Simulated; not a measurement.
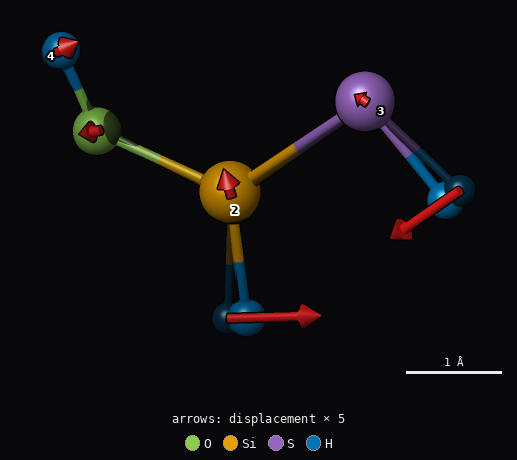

A relaxation of SiH₃SO (charge +1). The starting structure is drawn faded, the final one solid; red arrows show the displacements, magnified 5 times. The two geometries are superimposed by the best rigid fit.

A ball-and-stick model, seen at a tilt.

Theory: RKS PBE0-D4/def2-TZVP. (force threshold 0.005 eV/Å; at most 200 steps)

Which element moves most?

Answer. Hydrogen: up to 0.22 Å, against 0.07 Å for silicon.

What happened in the run?

Answer. Over 7 geometry steps the energy falls by 12.5 kJ/mol. Largest force component: 1.2 eV/Å at the start, 0.00086 eV/Å at the end. An H atom moves most after the best rigid fit: 0.22 Å. By element the largest moves are H 0.22 Å, Si 0.07 Å, O 0.06 Å, S 0.04 Å. Some distances before and after: S–Si 2.080 → 2.035 Å, H–Si 1.434 → 1.465 Å, H–S 1.337 → 1.353 Å, O–Si 1.564 → 1.571 Å. Among the angles between lasting bonds that change: Si–O–H 141.4° → 130.4°, S–Si–H 134.0° → 123.8°, Si–S–H 99.0° → 91.1°.

Run time: the PBE0-D4/def2-TZVP relaxation behind this (6 atoms in its input) took 14 s (wall time) on 2 threads of AMD EPYC 7R13. The command was `dft run in.yaml --threads 2 --pin off --events-out ev --progress --plain --max-ram 4352MiB`. The host was shared, so the time is rough. The program was a development build.
